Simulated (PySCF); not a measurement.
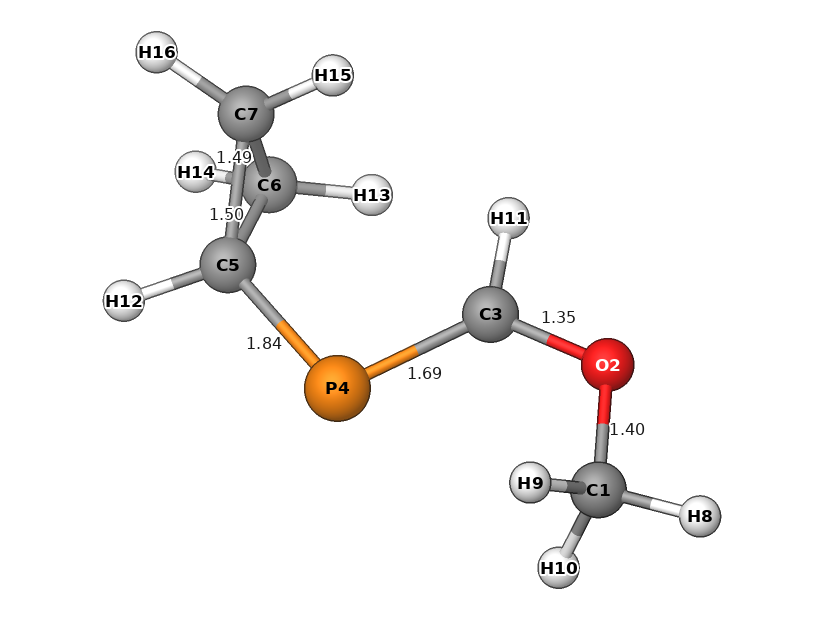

Bond lengths are marked in Å; every bond is drawn as one stick. Computed geometry: GFN2-xTB optimisation. No frequency run is at hand to confirm it as a minimum.

**Which of the marked bonds are single, double, triple or aromatic?**

C1–O2 single; O2–C3 single; C3–P4 double; P4–C5 single; C5–C6 single; C6–C7 single.

**Write the SMILES.**

CO/C=P/C1CC1

The B3LYP/pcJ-1 indirect spin-spin coupling run behind this (16 atoms in its input) needed 71 s on one thread of Arm Neoverse V1, with a peak memory of 1.1 GiB. The host was shared, so the time is rough.
